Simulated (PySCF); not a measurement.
C5H9NO2Si (SMILES O[C@H](C[SiH3])c1ncco1)

```xyz
18

O    -0.6005   -2.2456    0.9571
C    -0.7513   -0.9171    0.5276
C    -1.3306   -0.8261   -0.8910
Si   -1.5382    0.9614   -1.5096
C     0.5548   -0.1977    0.5604
N     1.7116   -0.7173    0.2922
C     2.5972    0.3192    0.3829
C     1.9116    1.4440    0.7057
O     0.6039    1.1168    0.8215
H     0.1790   -2.6136    0.5213
H    -1.4381   -0.4428    1.2369
H    -0.6701   -1.3802   -1.5620
H    -2.2885   -1.3482   -0.8897
H    -0.2410    1.5123   -1.9077
H    -2.4142    0.9262   -2.6808
H    -2.1316    1.7816   -0.4545
H     3.6427    0.1722    0.2106
H     2.1945    2.4614    0.8759
```

Geometry: GFN2-xTB.

Theory: PBE0/pcSseg-1, SCF density, gas phase, non-relativistic (PySCF).

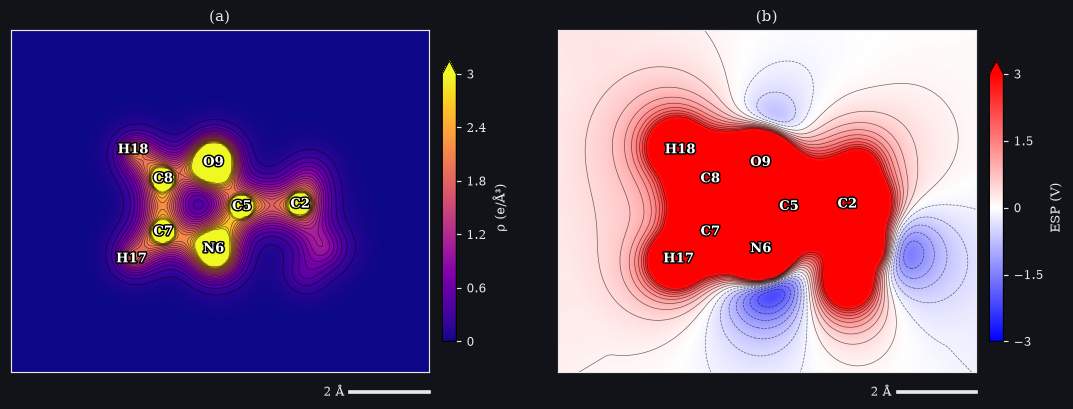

Figure 1. (a) total electron density; (b) molecular electrostatic potential on the plane of atoms C2, C5 and O9.

### Interpret the plot.

The plane passes through C, N, O and H nuclei. C–N (1.30 Å): ρ is about 2.7 e/Å³ halfway. C–O (1.34 Å): ρ is about 2.4 e/Å³ halfway. C–C (1.36 Å): ρ at the midpoint is about 2.2 e/Å³. C–N (1.37 Å): ρ at the midpoint is about 2.3 e/Å³. In this plane, outside the dense part of the molecule, the potential is most negative (−2.1 V) near N6.

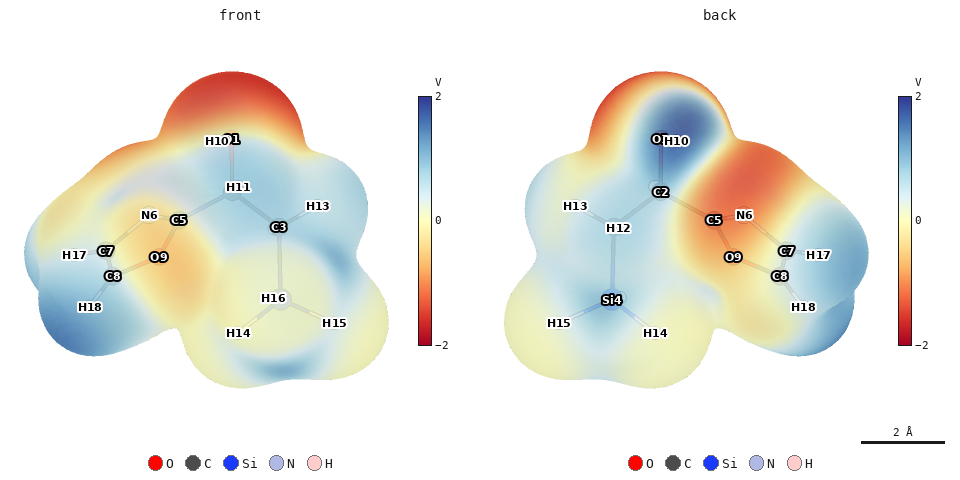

Figure 2. The molecular electrostatic potential painted on the density surface at 0.002 e/bohr³, seen from the front and from behind; the colour scale runs from red (negative) to blue (positive).

### Where is the surface potential most negative and most positive?

The most negative region (about −1.6 V, or −37 kcal/mol for a unit charge) lies over O1, the most positive (about +1.6 V, or +37 kcal/mol for a unit charge) over H10. O1 is a likely acceptor of a hydrogen bond.

Run time: the PBE0/pcSseg-1 NMR shielding run behind this (18 atoms in its input) took 27 s of wall time on one thread of AMD EPYC 9B45, with a peak memory of 0.9 GiB. The host was shared, so the time is rough.
